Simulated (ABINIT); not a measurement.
Single-point calculation, with input and output: Cs2H (part 1 of 2)

System: Cs2H (3 atoms in the cell).
Method: Kohn-Sham DFT of a periodic cell, PBE, SG15 NC PBE v1.2, no spin polarisation (ABINIT 10.8.3).

The structure was built on a prototype by a generator; it need not be a known phase.

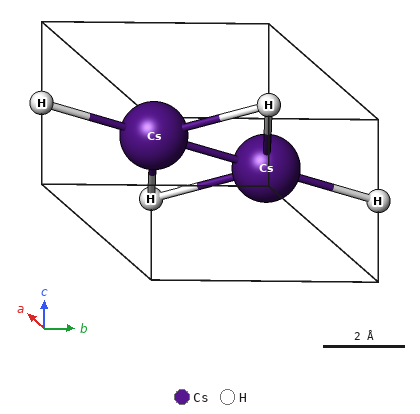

Fig. 1: The structure as given in the input (ball-and-stick view of the cell of the calculation, seen at an oblique angle). An atom can appear more than once, as a periodic image. Near neighbours in the periodic cell (some may lie outside the picture): Cs has 3 Cs at 3.24 Å and 3 H at 3.24 Å; H has 6 Cs at 3.24 Å.

**Key numbers**

| quantity | value |
| --- | --- |
| outcome | converged |
| space group (tolerance 0.01 Å) | P6/mmm (191) |
| electrons treated | 19 |
| free energy | −1113.3640 eV |
| Fermi energy | 4.710 eV |
| gap on the k-point mesh | none (metallic) |
| pressure | 3.32 GPa |
| largest force (length of the vector) | under 0.001 eV/Å |
| hardware | 1 thread of Intel Xeon (Granite Rapids), 32 GiB of memory available, shared host |
| wall time | 15 s |
| peak memory | 0.08 GiB |

**Input**
```
# Pseudopotentials
pp_dirpath "./"
pseudos "Cs_ONCV_PBE-1.2.upf, H_ONCV_PBE-1.2.upf"

# Structure
acell 5.6201967507 5.6201967466 4.5825172581 Angstrom
rprim
     1.0000000000     0.0000000000     0.0000000000
    -0.5000000004     0.8660254036     0.0000000000
     0.0000000000     0.0000000000     1.0000000000
ntypat 2
znucl 55 1
natom 3
typat 1 1 2
xred
     0.3333333300     0.6666666700     0.5000000000
     0.6666666700     0.3333333300     0.5000000000
     0.0000000000     0.0000000000     0.5000000000
chkprim 0
chksymtnons 0
tolsym 1.0e-6

# Plane-wave basis
ecut 22.0

# k points
kptopt 1
ngkpt 4 4 4
nshiftk 1
shiftk 0.0 0.0 0.0

# Exchange and correlation
ixc 11

# Bands and occupations
nband 14
occopt 3
tsmear 0.05 eV

# SCF cycle
nstep 100
tolvrs 1.0e-10

# Output
iomode 3
prtwf 0
prteig 0
prtebands 0
enunit 2
prtvol 2
prtden 1
prtvha 1
prtvclmb 1
prtpot 1
prtelf 1
```

Run as:
```bash
abinit run.abi > log 2>&1
```

**Log**
```
.Version 10.8.3 of ABINIT
 Symmetries : space group P6/m m m (#191); Bravais hP (primitive hexag.)
================================================================================
 Values of the parameters that define the memory need of the present run
     intxc =       0    ionmov =       0      iscf =       7    lmnmax =       6
     lnmax =       6     mgfft =      48  mpssoang =       3    mqgrid =    3001
     natom =       3  nloc_mem =       1    nspden =       1   nspinor =       1
    nsppol =       1      nsym =      24    n1xccc =       0    ntypat =       2
    occopt =       3   xclevel =       2
       mpw =        4196          nfft =       92160          nkpt =          12
================================================================================
================================================================================

--------------------------------------------------------------------------------
------------- Echo of variables that govern the present computation ------------
--------------------------------------------------------------------------------
 -outvars: echo values of preprocessed input variables --------
            acell      1.0620632633E+01  1.0620632625E+01  8.6597025851E+00 Bohr
              amu      1.32905430E+02  1.00794000E+00
          chkprim           0
      chksymtnons           0
             ecut      2.20000000E+01 Hartree
           enunit           2
              ixc          11
         kptrlatt        4    0    0      0    4    0      0    0    4
          kptrlen      3.46388103E+01
            natom           3
            nband          14
            ngfft          48      48      40
             nkpt          12
            nstep         100
             nsym          24
           ntypat           2
           occopt           3
        prtebands           0
           prteig           0
           prtelf           1
           prtpot           1
         prtvclmb           1
           prtvha           1
           prtvol           2
            prtwf           0
            rprim      1.0000000000E+00  0.0000000000E+00  0.0000000000E+00
                      -5.0000000040E-01  8.6602540360E-01  0.0000000000E+00
                       0.0000000000E+00  0.0000000000E+00  1.0000000000E+00
          spgroup         191
           tolsym      1.00000000E-06
           tolvrs      1.00000000E-10
           tsmear      1.83746611E-03 Hartree
            typat      1  1  2
           xangst     -1.3205205500E-10  3.2448221039E+00  2.2912586290E+00
                       2.8100983753E+00  1.6224110519E+00  2.2912586290E+00
                       0.0000000000E+00  0.0000000000E+00  2.2912586290E+00
            xcart     -2.4954221831E-10  6.1318251036E+00  4.3298512925E+00
                       5.3103163161E+00  3.0659125518E+00  4.3298512925E+00
                       0.0000000000E+00  0.0000000000E+00  4.3298512925E+00
             xred      3.3333333333E-01  6.6666666667E-01  5.0000000000E-01
                       6.6666666667E-01  3.3333333333E-01  5.0000000000E-01
                       0.0000000000E+00  0.0000000000E+00  5.0000000000E-01
            znucl       55.00000    1.00000

================================================================================

 chkinp: Checking input parameters for consistency.

================================================================================
== DATASET  1 ==================================================================

--- !DatasetInfo
iteration_state: {dtset: 1, }
dimensions: {natom: 3, nkpt: 12, mband: 14, nsppol: 1, nspinor: 1, nspden: 1, mpw: 4196, }
cutoff_energies: {ecut:  22.0, pawecutdg:  -1.0, }
electrons: {nelect:   1.90000000E+01, charge:   0.00000000E+00, occopt:   3.00000000E+00, tsmear:   1.83746611E-03, }
meta: {optdriver: 0, ionmov: 0, optcell: 0, iscf: 7, paral_kgb: 0, }
...

 Exchange-correlation functional for the present dataset will be:
  GGA: Perdew-Burke-Ernzerhof functional - ixc=11
  J.P.Perdew, K.Burke, M.Ernzerhof, PRL 77, 3865 (1996)

 Real(R)+Recip(G) space primitive vectors, cartesian coordinates (Bohr,Bohr^-1):
 R(1)= 10.6206326  0.0000000  0.0000000  G(1)=  0.0941563  0.0543612  0.0000000
 R(2)= -5.3103163  9.1977377  0.0000000  G(2)=  0.0000000  0.1087224  0.0000000
 R(3)=  0.0000000  0.0000000  8.6597026  G(3)=  0.0000000  0.0000000  0.1154774
 Unit cell volume ucvol=  8.4592991E+02 bohr^3
 Angles (23,13,12)=  9.00000000E+01  9.00000000E+01  1.20000000E+02 degrees

 getcut: wavevector=  0.0000  0.0000  0.0000  ngfft=  48  48  40
         ecut(hartree)=     22.000   => boxcut(ratio)=   2.14050

--- Pseudopotential description ------------------------------------------------
- pspini: atom type   1  psp file is ./Cs_ONCV_PBE-1.2.upf
12 -101130 2 -1 602                           pspcod,pspxc,lmax,lloc,mmax
     nproj     2     2     2

- pspini: atom type   2  psp file is ./H_ONCV_PBE-1.2.upf
12 -101130 0 -1 602                           pspcod,pspxc,lmax,lloc,mmax
     nproj     2     0     0

   6.20571467E+02                                ecore*ucvol(ha*bohr**3)
--------------------------------------------------------------------------------

================================================================================

--- !BeginCycle
iteration_state: {dtset: 1, }
solver: {iscf: 7, nstep: 100, nline: 4, wfoptalg: 0, }
tolerances: {tolvrs: 1.00E-10, }
...

     iter   Etot(hartree)      deltaE(h)  residm     vres2
 ETOT  1  -40.863604237170    -4.086E+01 3.664E-02 2.024E+02
 ETOT  2  -40.914473286658    -5.087E-02 1.446E-03 5.744E+00
 ETOT  3  -40.915107742923    -6.345E-04 2.714E-03 3.558E+00
 ETOT  4  -40.915359369906    -2.516E-04 1.707E-03 1.790E-01
 ETOT  5  -40.915370418401    -1.105E-05 2.636E-03 9.633E-03
 ETOT  6  -40.915370904807    -4.864E-07 6.402E-04 1.115E-03
 ETOT  7  -40.915370967611    -6.280E-08 5.980E-04 1.557E-04
 ETOT  8  -40.915370976584    -8.973E-09 1.187E-04 3.496E-06
 ETOT  9  -40.915370976797    -2.140E-10 8.993E-05 8.852E-08
 ETOT 10  -40.915370976803    -5.329E-12 4.967E-05 7.283E-10
 ETOT 11  -40.915370976803    -2.700E-13 1.024E-05 2.352E-11

 At SCF step   11       vres2   =  2.35E-11 < tolvrs=  1.00E-10 =>converged.

 Compute ELF
--------------------------------------------------------------------------------

 Compute kinetic energy density

 Compute gradient of the electron density
 Electron Localization Function (ELF) [min:0;max:1]
)     Maximum=    1.0000E+00  at reduced coord.    0.0000    0.0000    0.5000
)     Minimum=    1.5477E-02  at reduced coord.    0.6875    0.3125    0.5000
   Integrated=    2.5481E+02

--------------------------------------------------------------------------------
 End of ELF section

 Cartesian components of stress tensor (hartree/bohr^3)
  sigma(1 1)= -1.53828352E-04  sigma(3 2)=  0.00000000E+00
  sigma(2 2)= -1.53828351E-04  sigma(3 1)=  0.00000000E+00
  sigma(3 3)= -3.12248543E-05  sigma(2 1)=  2.90321123E-14

--- !ResultsGS
iteration_state: {dtset: 1, }
comment   : Summary of ground state results
lattice_vectors:
- [ 10.6206326,   0.0000000,   0.0000000, ]
- [ -5.3103163,   9.1977377,   0.0000000, ]
- [  0.0000000,   0.0000000,   8.6597026, ]
lattice_lengths: [  10.62063,   10.62063,    8.65970, ]
lattice_angles: [ 90.000,  90.000, 120.000, ] # degrees, (23, 13, 12)
lattice_volume:   8.4592991E+02
convergence: {deltae: -2.700E-13, res2:  2.352E-11, residm:  1.024E-05, diffor: null, }
etotal    :  -4.09153710E+01
entropy   :   0.00000000E+00
fermie    :   1.73077679E-01
cartesian_stress_tensor: # hartree/bohr^3
- [ -1.53828352E-04,   2.90321123E-14,   0.00000000E+00, ]
- [  2.90321123E-14,  -1.53828351E-04,   0.00000000E+00, ]
- [  0.00000000E+00,   0.00000000E+00,  -3.12248543E-05, ]
pressure_GPa:   3.3234E+00
xred      :
- [  3.3333E-01,   6.6667E-01,   5.0000E-01, Cs]
- [  6.6667E-01,   3.3333E-01,   5.0000E-01, Cs]
- [  0.0000E+00,   0.0000E+00,   5.0000E-01,  H]
cartesian_forces: # hartree/bohr
- [  6.49035892E-27,   1.12416314E-26,  -0.00000000E+00, ]
- [ -6.49035892E-27,  -1.12416314E-26,  -0.00000000E+00, ]
- [ -0.00000000E+00,  -0.00000000E+00,  -0.00000000E+00, ]
force_length_stats: {min:   0.00000000E+00, max:   1.29807178E-26, mean:   8.65381190E-27, }
...

 Integrated electronic density in atomic spheres:
 ------------------------------------------------
 Atom  Sphere_radius  Integrated_density
    1        2.00000          4.47766620
    2        2.00000          4.47766620
    3        2.00000          1.07685910
================================================================================

 ----iterations are completed or convergence reached----
```
